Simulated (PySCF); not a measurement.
**C₂H₄OSSi: density, localisation and related maps**

The calculation's input:

```
{"job": {"kind": "nmr", "xc": "PBE0", "basis": "pcSseg-1", "pop": false}, "charge": 0, "multiplicity": 1}
C     -2.610669    -0.072152    -0.157955
C     -1.466518     0.292356     0.051560
S      0.058991     0.879053     0.371657
O      0.292432     2.251605     0.964596
Si     1.616268    -0.518899    -0.140947
H     -3.614540    -0.405532    -0.346884
H      2.495790     0.078827    -1.181172
H      0.819303    -1.670108    -0.638561
H      2.408941    -0.835149     1.077705
```

Run with:

```sh
OMP_NUM_THREADS=1 python ens_run.py task.json out
```

Geometry: PBE0-D3(BJ)/def2-SVP; a saddle point, not a minimum.

Level of theory: PySCF, PBE0/pcSseg-1, SCF density, gas phase, non-relativistic.

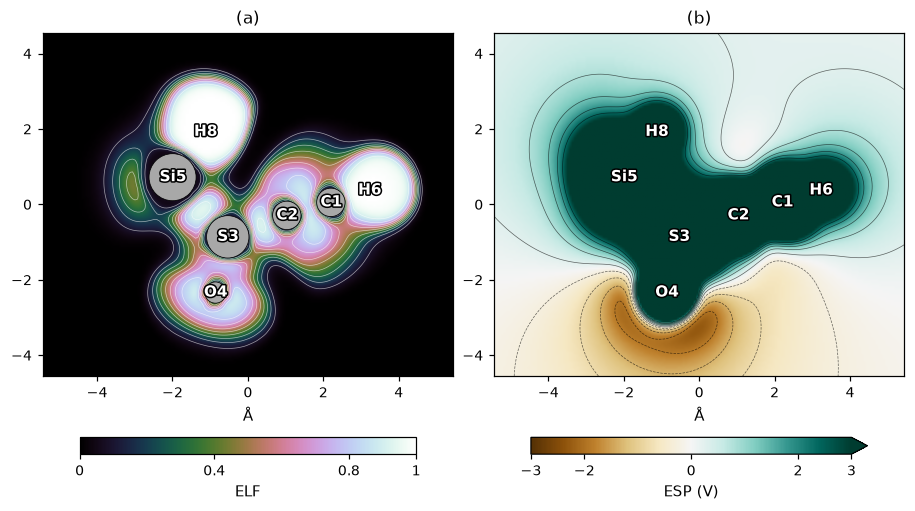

Figure 1. (a) ELF; (b) electrostatic potential on the plane of atoms C2, S3 and Si5. Grey discs cover the atomic cores in the ELF map.

Q: Interpret the plot.

A: The plane passes through C, S, O, Si and H nuclei. C–C (1.22 Å): the ELF peaks at about 0.85 between the atoms; a short, multiple covalent bond. S–O (1.51 Å): the ELF peaks at about 0.80 between the atoms; a polar covalent bond. C–S (1.67 Å): the ELF peaks at about 0.90 between the atoms; a covalent bond. Si–S (2.15 Å): the ELF peaks at about 0.95 between the atoms (a covalent bond). C–H (1.07 Å): the ELF climbs to about 1 towards the hydrogen, as it does in any bond to H: a covalent bond by its length. The ELF also peaks beside O4, away from the bonds: lone-pair regions. In this plane, outside the dense part of the molecule, the potential is most negative (−2.3 V) near O4.

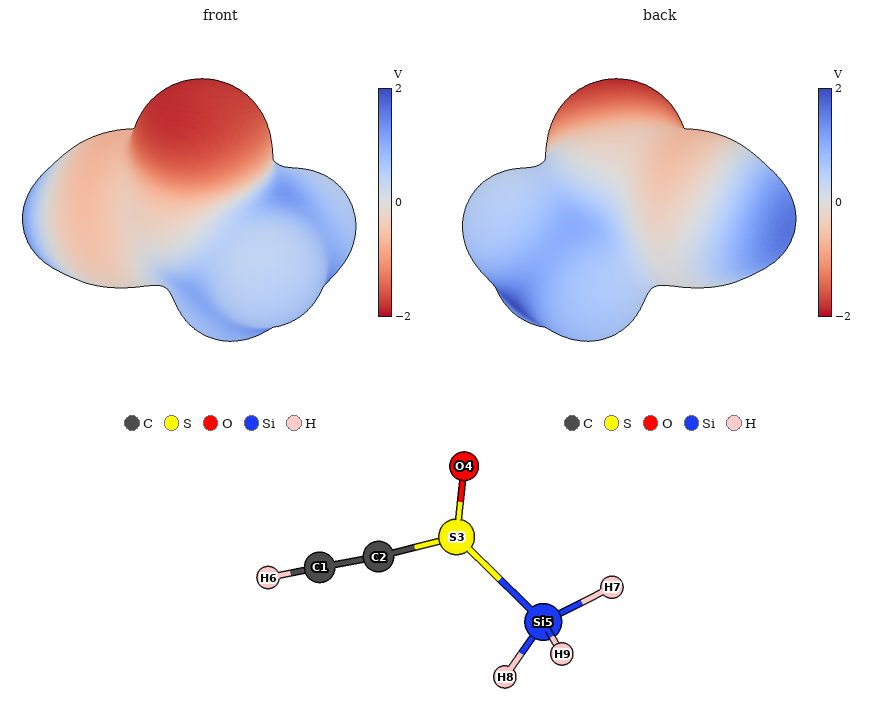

Figure 2. The electrostatic potential painted on the density surface at 0.001 e/bohr³, seen from the front and from behind; red is negative and blue positive. The bare structure is drawn below in the same view.

Q: Where is the surface potential most negative and most positive?

A: The most negative region (about −1.8 V, or −42 kcal/mol for a unit charge) lies over O4, the most positive (about +1.8 V, or +42 kcal/mol for a unit charge) over Si5. O4 is a likely acceptor of a hydrogen bond.

Q: How polar is the molecule by this calculation?

A: Its dipole moment is 4.63 D.

Cost: the PBE0/pcSseg-1 NMR shielding run behind this (9 atoms in its input) took 31 s of wall time on one thread of AMD EPYC 7571, with a peak memory of 0.62 GiB. The host was shared with other jobs, which can slow a run.
